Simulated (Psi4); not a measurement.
# C6H14 (SMILES CCCC(C)C) at r2SCAN/6-31G(d) (spherical functions)

Aim: the energy change on altering one bond length of C6H14 at r2SCAN/6-31G* (spherical functions), from 2 runs. 

The calculation is run with Psi4 1.11.

4 further runs of the same task are left out: 3 that didn't finish, 1 set aside as unsound or not needed. Runs told in other sessions of the task aren't counted.

## 1. Starting point

C6H14 has 20 atoms, charge 0, and is taken as a singlet. SMILES: `CCCC(C)C`. Geometry: relaxed at PBE0-D4/def2-TZVP. This is one conformer, not always the lowest.

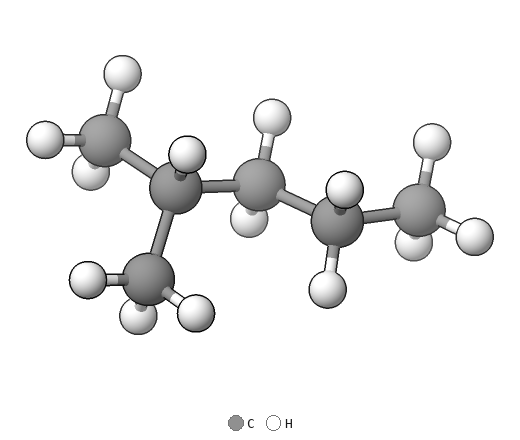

The structure, seen from a chosen angle (carbon grey, hydrogen white).

## 2. Energy and gradient at r2SCAN/6-31G(d) (spherical functions)

job.json

```json
{
 "schema_name": "qcschema_input",
 "schema_version": 1,
 "molecule": {
  "schema_name": "qcschema_molecule",
  "schema_version": 2,
  "symbols": ["C", "C", "C", "C", "C", "C", "H", "H", "H", "H", "H", "H", "H", "H", "H", "H", "H", "H", "H", "H"],
  "geometry": [5.19857988, -1.0702086, -0.39440474, 2.59808996, -1.05762302, 0.82152064, 0.7148456, 0.56472576, -0.61871523, -1.88333885, 0.8156058, 0.60750915, -3.49374456, 2.71224832, -0.83452195, -3.2443385, -1.71093914, 0.80872719, 5.11144461, -1.79986965, -2.32630955, 6.5273597, -2.2466387, 0.66028921, 5.98591537, 0.83845258, -0.48881546, 2.74395792, -0.36203373, 2.76822201, 1.89989285, -2.99984574, 0.95680613, 0.47972587, -0.19401818, -2.53703291, 1.51915083, 2.4611793, -0.85455305, -1.60050354, 1.54643848, 2.53032438, -5.33596297, 2.97327619, 0.06260663, -2.57074563, 4.55722573, -0.94240642, -3.82695996, 2.0630518, -2.77064085, -2.20368522, -3.06672314, 1.96421913, -5.11461935, -1.47757686, 1.65385051, -3.50502622, -2.54672721, -1.06665591],
  "molecular_charge": 0,
  "molecular_multiplicity": 1,
  "fix_symmetry": "c1"
 },
 "driver": "gradient",
 "model": {
  "method": "r2scan",
  "basis": "6-31G*"
 },
 "keywords": {
  "puream": true,
  "e_convergence": 1e-09,
  "d_convergence": 1e-08,
  "scf_type": "pk",
  "dft_radial_points": 99,
  "dft_spherical_points": 590,
  "scf_properties": ["MAYER_INDICES", "WIBERG_LOWDIN_INDICES", "LOWDIN_CHARGES"]
 }
}
```

Started as:

```
$ psi4 --qcschema job.json -n 1 --memory 2200MB
```

stdout, cut to the lines that bear on the results:

```text
[...]
  Running in c1 symmetry.
[...]
  Nuclear repulsion =  254.738449992288906
[...]
  Multiplicity = 1
[...]
  Nalpha       = 25
  Nbeta        = 25
[...]
    Number of basis functions: 112
[...]
   @RKS iter   1:  -236.27627711995609   -1.92389e-01   9.55216e-03 ADIIS/DIIS
[...]
   @RKS iter  12:  -236.90834591027510   -4.14957e-12   2.67161e-09 DIIS
[...]
    Orbital Energies [Eh]
    ---------------------
    Doubly Occupied:
       1A    -10.036625     2A    -10.028097     3A    -10.024801
       4A    -10.020898     5A    -10.018966     6A    -10.018944
       7A     -0.776871     8A     -0.725161     9A     -0.644478
      10A     -0.637693    11A     -0.555530    12A     -0.519206
      13A     -0.436951    14A     -0.409910    15A     -0.404421
      16A     -0.383026    17A     -0.360626    18A     -0.345739
      19A     -0.342775    20A     -0.327849    21A     -0.312414
      22A     -0.296508    23A     -0.281778    24A     -0.280401
      25A     -0.273913
[...]
  @RKS Final Energy:  -236.90834591027510
   => Energetics <=
    Nuclear Repulsion Energy =            254.7384499922889063
    One-Electron Energy =                -821.6844975834395655
    Two-Electron Energy =                 367.7455389256698481
    DFT Exchange-Correlation Energy =     -37.7078372447942769
    Empirical Dispersion Energy =           0.0000000000000000
    VV10 Nonlocal Energy =                  0.0000000000000000
    Total Energy =                       -236.9083459102751021
[...]
 Multipole Moments:
 ------------------------------------------------------------------------------------
     Multipole            Electronic (a.u.)      Nuclear  (a.u.)        Total (a.u.)
 ------------------------------------------------------------------------------------
 L = 1.  Multiply by 2.5417464519 to convert [e a0] to [Debye]
 Dipole X            :         -0.1453383            0.1519799            0.0066416
 Dipole Y            :          0.3504426           -0.3509340           -0.0004913
 Dipole Z            :          0.5739041           -0.5393921            0.0345120
 Magnitude           :                                                    0.0351487
[...]
  -Total Gradient:
     Atom            X                  Y                   Z
    ------   -----------------  -----------------  -----------------
       1       -0.002009593604     0.000033138450     0.000897532490
       2        0.000206783200     0.001382884998    -0.001950985765
       3       -0.000513374233    -0.000924354268     0.002169176887
       4       -0.000006987890    -0.000677168812    -0.002152963983
       5        0.001297548157    -0.001361253816     0.001138034997
       6        0.001007730765     0.001822227474    -0.000155021924
       7        0.000180326863     0.001034188840     0.002821621746
       8       -0.001969822113     0.001759352430    -0.001584755452
       9       -0.001105020817    -0.002802388720     0.000143836870
      10       -0.000248318334    -0.001086832338    -0.003131557050
      11        0.000993692841     0.003113303541    -0.000107654719
      12        0.000327330073     0.001218355158     0.003104801080
[...]
```

It took 4.9 min on 1 thread of Intel Xeon Platinum 8259CL at 2.50GHz (Skylake/Cascade Lake), shared host; peak memory 0.97 GiB.

## 3. The distorted shape

c6h14.inp

```
memory 2200 mb

molecule {
  0 1
  C      2.623271    -0.867428    -0.171266
  C      1.247151    -0.860768     0.472174
  C      0.250581    -0.002258    -0.289966
  C     -1.124319     0.130502     0.358924
  C     -1.976509     1.134162    -0.404166
  C     -1.844529    -1.206488     0.465404
  H      2.577161    -1.253548    -1.193586
  H      3.326431    -1.489968     0.386854
  H      3.039911     0.142592    -0.221226
  H      1.324341    -0.492678     1.502324
  H      0.877681    -1.888548     0.543764
  H      0.126161    -0.403768    -1.305096
  H      0.803900     1.302400    -0.452210
  H     -0.974649     0.517242     1.376434
  H     -2.951369     1.272292     0.070574
  H     -1.488079     2.110482    -0.461256
  H     -2.152839     0.790622    -1.428716
  H     -1.293839    -1.923938     1.076864
  H     -2.834239    -1.082998     0.912624
  H     -1.982479    -1.648768    -0.527006
  units angstrom
  symmetry c1
}

set basis 6-31G*
set puream true
set e_convergence 1e-09
set d_convergence 1e-08
set scf_type pk
set dft_radial_points 99
set dft_spherical_points 590

energy_value, wavefunction = gradient("r2scan", return_wfn=True)
oeprop(wavefunction, "WIBERG_LOWDIN_INDICES", "LOWDIN_CHARGES", "QUADRUPOLE", title="R2SCAN")
```

Started as:

```
$ psi4 -n 1 c6h14.inp c6h14.out
```

c6h14.out, cut to the lines that bear on the results:

```text
[...]
  Running in c1 symmetry.
[...]
  Nuclear repulsion =  253.433620944585925
[...]
  Multiplicity = 1
[...]
  Nalpha       = 25
  Nbeta        = 25
[...]
    Number of basis functions: 112
[...]
   @RKS iter   1:  -236.22259591156103   -2.44189e-01   9.63322e-03 ADIIS/DIIS
[...]
   @RKS iter  12:  -236.87451396418783   -4.03588e-12   5.80081e-09 DIIS
[...]
  @RKS Final Energy:  -236.87451396418783
   => Energetics <=
    Nuclear Repulsion Energy =            253.4336209445859254
    One-Electron Energy =                -819.0150996911338552
    Two-Electron Energy =                 366.3189547010549632
    DFT Exchange-Correlation Energy =     -37.6119899186949311
    Empirical Dispersion Energy =           0.0000000000000000
    VV10 Nonlocal Energy =                  0.0000000000000000
    Total Energy =                       -236.8745139641878268
[...]
  -Total Gradient:
     Atom            X                  Y                   Z
    ------   -----------------  -----------------  -----------------
       1       -0.002744688591     0.000699812332     0.000783431415
       2       -0.002585218464    -0.007816475988    -0.000891618763
       3       -0.025591000400    -0.059898150643     0.006254106817
       4       -0.003915573018    -0.009099876911    -0.001916577944
       5        0.002296017724    -0.001688470415     0.001049685361
       6       -0.000340539558     0.003593874691     0.001105157491
       7        0.000196818182     0.000977786115     0.002813156490
       8       -0.001823469748     0.002129086441    -0.001601945146
       9       -0.000218249225    -0.002625532108    -0.000068985781
      10       -0.000107511144    -0.000676264756    -0.002885416407
      11        0.002499510007     0.003253756731     0.001118016097
      12       -0.002170395768    -0.004578970856     0.003929787329
[...]
```

It took 5.3 min on 1 thread of Intel Xeon Platinum 8259CL at 2.50GHz (Skylake/Cascade Lake), shared host; peak memory 0.97 GiB.

## 4. Results

Level: r2SCAN/6-31G* (spherical functions).

```
                                                          quantity          value
                                         first shape: total energy  -236.90835 Eh
                                        first shape: dipole moment         0.09 D
                                          first shape: HOMO energy       -7.45 eV
                                          first shape: LUMO energy        2.27 eV
                                        first shape: HOMO–LUMO gap        9.73 eV
                             first shape: largest force on an atom     0.176 eV/Å
                                     distorted shape: total energy  -236.87451 Eh
                                    distorted shape: dipole moment         0.49 D
                                      distorted shape: HOMO energy       -7.26 eV
                                      distorted shape: LUMO energy        1.07 eV
                                    distorted shape: HOMO–LUMO gap        8.33 eV
                         distorted shape: largest force on an atom     4.207 eV/Å
energy change with the C3–H13 bond stretched from 1.097 to 1.426 Å       0.921 eV
```

**Reading.** With the C3–H13 bond stretched from 1.097 to 1.426 Å the energy rises by 0.92 eV (88.8 kJ/mol). The first shape isn't relaxed at this level, so the change isn't measured from a minimum.
